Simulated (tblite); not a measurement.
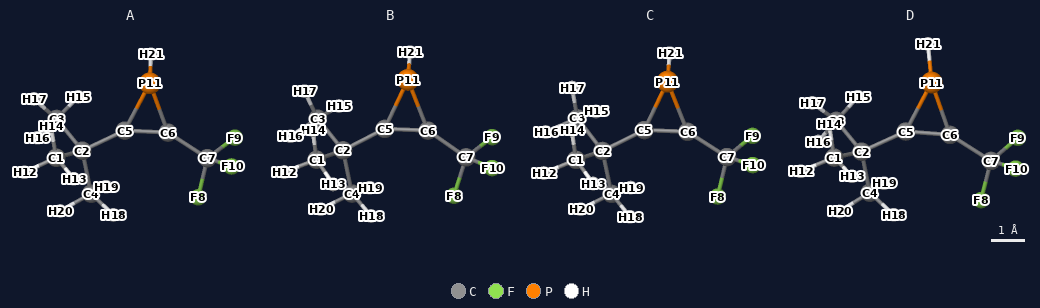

4 geometries from one relaxation of C7H10F3P, in shuffled order. Style: ball-and-stick. Shown from a free direction.

Theory: GFN2-xTB geometry optimisation, gas phase (tblite). 

### Put them in the order of the run, from the start to the converged end.

D, A, B, C. They are steps 0, 14, 34, 78, at +0.900 eV, +0.104 eV, +0.028 eV relative to the last. After 78 geometry steps the energy has fallen by 0.900 eV. The largest move after the best rigid fit is that of H17, 0.77 Å. By element the largest moves are H 0.77 Å, P 0.20 Å, C 0.17 Å, F 0.17 Å. Near-neighbour distances that change, for instance: C7–F10 1.394 → 1.343 Å, P11–H21 1.465 → 1.418 Å, C6–C7 1.513 → 1.467 Å, C2–C5 1.516 → 1.475 Å. Bond angles that change, for instance: C6–P11–H21 118.1° → 97.2°, C5–P11–H21 112.1° → 97.3°, C3–C2–C4 106.5° → 110.8°. Among other motions, torsion angles change about C2–C3 by about 40°.
